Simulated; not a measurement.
# LiTaO2: magnetic states

The task, for LiTaO2: find which magnetic order is lowest.

Method: DFT PBEsol, scalar-relativistic, plane waves, PAW for the base; runs at other levels say so in their headings and inputs.

2 further runs of the same task are left out: 2 set aside as unsound or not needed. Runs told in other sessions of the task aren't counted.

## 1. The starting structure

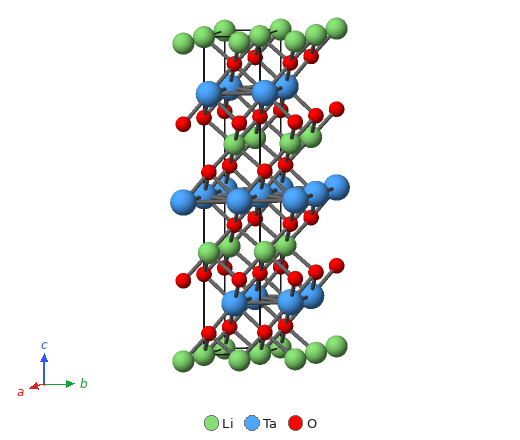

Start, viewed slightly off an axis; lithium green, tantalum blue, oxygen red. 2×2×1 cells are drawn. Atoms on the faces are drawn again on the opposite ones. The cell drawn here is the conventional one.

Structure file:

```
Li Ta O
1.0
     1.42053    0.82014    5.35694
    -1.42053    0.82014    5.35694
     0.00000   -1.64029    5.35694
Li Ta O
1 1 2
Direct
  0.00000 0.00000 0.00000
  0.50000 0.50000 0.50000
  0.25364 0.25364 0.25364
  0.74636 0.74636 0.74636
```

This cell was relaxed beforehand with the same method: volume 9.36 Å³/atom, gap on the mesh none (metal).

This is a hypothetical structure, made by putting the elements on a prototype's sites.

## 2. Start: large parallel starting moments, with U = 6 eV

Input file input.yaml:

```yaml
crystal:
  lattice:
    - [1.42053215, 0.8201446192, 5.3569377334]
    - [-1.42053215, 0.8201446192, 5.3569377334]
    - [0.0, -1.6402892384, 5.3569377334]
  atoms:
    - { symbol: Li, position: [0.0, 0.0, 0.0] }
    - { symbol: Ta, position: [0.5, 0.5, 0.5], spin: 2.5 }
    - { symbol: O, position: [0.2536376216, 0.2536376216, 0.2536376216] }
    - { symbol: O, position: [0.7463623784, 0.7463623784, 0.7463623784] }
basis:
  ecutwfc: 420
kpoints:
  mp_grid: { grid: [18, 18, 18] }
hamiltonian:
  xc: pbesol
  hubbard: { sites: [{ species: Ta, l: d, u_eff: 6.0 }] }
scf:
  occupations: { method: gaussian, width: 0.05 }
output:
  forces: true
  stress: true
  eigenvalues: true
  populations: true
magnetization:
  spin_polarized: true
```

On the command line:

```sh
$ dft run input.yaml --threads 1 --pin off --max-ram 2560MiB --backend cpu --events-out ev --progress --plain --runs-dir out
```

Output (excerpt; [...] marks lines left out):

```text
Warning: RAYON_NUM_THREADS=1 ignored (pool sized by the plan → 1); use --threads N
[...]
Li: projections on atomic orbitals take those of the free atom 1s2 2s1, of charge +0.00 (hamiltonian.pseudopotentials.projection_atoms); the dataset's partial waves leave at most 8.9e-11 of an orbital's norm unspanned inside its sphere
Ta: projections on atomic orbitals take those of the free atom [Kr 4d10 4f14] 5s2 5p6 5d3 6s2, of charge +0.00 (hamiltonian.pseudopotentials.projection_atoms); the dataset's partial waves leave at most 6.0e-5 of an orbital's norm unspanned inside its sphere
O: projections on atomic orbitals take those of the free atom [He] 2s2 2p4, of charge +0.00 (hamiltonian.pseudopotentials.projection_atoms); the dataset's partial waves leave at most 1.9e-8 of an orbital's norm unspanned inside its sphere
[...]
Pseudopotentials: kind: paw
Pseudopotential: Li, paw, valence charge 3, recommended cutoff 420 eV (normal), Li.paw
Pseudopotential: Ta, paw, valence charge 13, recommended cutoff 420 eV (normal), Ta.paw
Pseudopotential: O, paw, valence charge 6, recommended cutoff 420 eV (normal), O.paw
Functional definition: PBEsol
[...]
Crystal: 4 atoms, lattice volume = 37.446 Å³
Basis set: ecut = 420 eV, 743 PW (Γ), FFT grids on a1−a3, a2−a3, a3, exchange–correlation on 40×40×80 points (8 copies of the dense FFT grid, shifted against one another)
Bands: 20, of which v1, the nominal top of the filled ones, is band 14 counted from 1 (13 counted from 0)
Symmetry: 12 space group operations
Space group: R-3m (ITA 166), of the structure as read, at distance tolerance 3.3e-5 Å
Magnetic group: BNS 166.97 (UNI 1327), of the structure as read, at distance tolerance 3.3e-5 Å
k-points: 580 of 5832
[...]
WARN: the run takes no state from an SCF along what the orbitals of the run's state read of its open shells (or to have them read: on a GPU, or by another smearing), with the run's symmetry operations kept: the memory left no room for the minimisation of its SCF, so that no field was tried
[...]
WARN: the starting moments were not kept: the SCF closed with an absolute magnetisation of 1.8e-5 μB, where they sum to 2.5 μB in size (1 site). That is at most 0.1 of that sum. Measured as dr2_m measures the in/out step, that magnetisation stands 7.7e-11 eV from none, at or under the [...]
SCF converged after 65 iterations
Magnetization: 0.0000 μB (14.0000 up, 14.0000 down)
Absolute magnetization: 0.0000 μB (∫|ρ↑−ρ↓|, with the PAW one-centre terms)
Spin contamination: 0.0000 ħ² per cell (⟨S²⟩ above its minimum at these occupations)
Per-site moments (μB) at R_I (Å): [(2.4841951273493998e-8, 0.858449380407992), (4.022424477057772e-6, 0.8889444120739504), (1.0591123635258616e-7, 0.8584493804079922), (1.059112363769131e-7, 0.858449380407992)]
Free energy (F): -11128.310435 eV
[...]
E sigma→0 (E₀):  -11128.310139 eV
Entropy (-TS):   -0.000593 eV (-0.148 meV/atom)
Fermi energy:    14.452343 eV
[...]
--- Forces (eV/Å), atoms counted from 1 ---
  atom   1  Li    -0.00000000     0.00000000    -0.00000000
  atom   2  Ta     0.00000000     0.00000000    -0.00000000
  atom   3  O      0.00000000     0.00000000     0.18160990
  atom   4  O     -0.00000000    -0.00000000    -0.18160990
[...]
--- Stress (GPa, compression-positive) ---
        3.557456      -0.000000      -0.000000
       -0.000000       3.557456       0.000000
       -0.000000       0.000000       3.348596
  P = ⅓ Tr σ = 3.4878 GPa (34.878 kbar)
--- Band table (eV; the first three rows and the last of 1160) ---
  k-point 0 ↑: bands = ["-54.9558", "-30.5368", "-21.6618", "-20.9325", "-20.9325", "-6.3845", "-4.9689", "5.5724", "9.3374", "9.3374", "10.1198", "11.0240", "11.0240", "13.2569", "15.1071", "15.1071", "17.2083", "19.6487", "19.6487", "20.1614"]
[...]
Occupation matrices written to <dir>
--- Löwdin populations: 4 sites ---
  site symbol       q [e]    m [muB]
     0     Li      2.2906     0.0000
     1     Ta     11.9490     0.0000
     2      O      6.8001     0.0000
     3      O      6.8001     0.0000
  spilling = 0.005726 (of n_electrons = 28.000000)
```

It took 7.6 min on 1 thread of Arm Neoverse V1, shared host; peak memory 2.1 GiB.

Read-out: -2782.0775 eV/atom at zero smearing, pressure 3.49 GPa, largest force 0.182 eV/Å and no gap on the mesh. The moments have vanished. The log warns that the count of filled bands differs between k-points; that the starting moments were lost.

## 3. Start: no spin polarisation, with r2SCAN

Input file input.yaml:

```yaml
crystal:
  lattice:
    - [1.42053215, 0.8201446192, 5.3569377334]
    - [-1.42053215, 0.8201446192, 5.3569377334]
    - [0.0, -1.6402892384, 5.3569377334]
  atoms:
    - { symbol: Li, position: [0.0, 0.0, 0.0] }
    - { symbol: Ta, position: [0.5, 0.5, 0.5] }
    - { symbol: O, position: [0.2536376216, 0.2536376216, 0.2536376216] }
    - { symbol: O, position: [0.7463623784, 0.7463623784, 0.7463623784] }
basis:
  ecutwfc: 500
kpoints:
  mp_grid: { grid: [18, 18, 18] }
hamiltonian:
  xc: r2scan
scf:
  occupations: { method: gaussian, width: 0.1 }
  lower_state_search: "off"
output:
  forces: true
  stress: true
  eigenvalues: true
```

On the command line:

```sh
$ dft run input.yaml --threads 1 --pin off --max-ram 2560MiB --backend cpu --events-out ev --progress --plain --runs-dir out
```

Output (excerpt; [...] marks lines left out):

```text
Warning: RAYON_NUM_THREADS=1 ignored (pool sized by the plan → 1); use --threads N
[...]
[... 1 set-up line as earlier in the session ...]
Pseudopotential: Li, paw, valence charge 3, recommended cutoff 500 eV (meta_gga), Li.paw
Pseudopotential: Ta, paw, valence charge 13, recommended cutoff 500 eV (meta_gga), Ta.paw
Pseudopotential: O, paw, valence charge 6, recommended cutoff 500 eV (meta_gga), O.paw
Functional definition: r2SCAN
[...]
Crystal: 4 atoms, lattice volume = 37.446 Å³
Basis set: ecut = 500 eV, 961 PW (Γ), FFT grids on a1−a3, a2−a3, a3, exchange–correlation on 96×96×180 points (64 copies of the dense FFT grid, shifted against one another)
Bands: 18, of which v1, the nominal top of the filled ones, is band 14 counted from 1 (13 counted from 0)
[... 2 set-up lines as earlier in the session ...]
k-points: 580 of 5832
[...]
SCF converged after 8 iterations
Free energy (F): -11290.723227 eV
[...]
E sigma→0 (E₀):  -11290.721924 eV
Entropy (-TS):   -0.002606 eV (-0.651 meV/atom)
Fermi energy:    14.301272 eV
[...]
--- Forces (eV/Å), atoms counted from 1 ---
  atom   1  Li     0.00000000     0.00000000     0.00000000
  atom   2  Ta    -0.00000000     0.00000000     0.00000000
  atom   3  O      0.00000000     0.00000000     0.13870016
  atom   4  O     -0.00000000    -0.00000000    -0.13870016
[...]
--- Stress (GPa, compression-positive) ---
        1.766613      -0.000000      -0.000000
       -0.000000       1.766613       0.000000
       -0.000000       0.000000       2.155685
  P = ⅓ Tr σ = 1.8963 GPa (18.963 kbar)
--- Band table (eV; the first three rows and the last of 580) ---
  k-point 0: bands = ["-56.5141", "-32.8788", "-22.5863", "-21.8375", "-21.8375", "-7.8195", "-6.4660", "5.1505", "8.7105", "8.7105", "9.6871", "10.5731", "10.5731", "13.1223", "14.9966", "14.9966", "17.7647", "18.9968"]
[...]
```

Run time: 50 s. Hardware: 1 thread of Arm Neoverse V1, shared host; peak memory 0.73 GiB.

Result: -2822.6805 eV/atom at zero smearing, pressure 1.90 GPa, largest force 0.139 eV/Å and no gap on the mesh.

(Continued in part 2 of 2.)
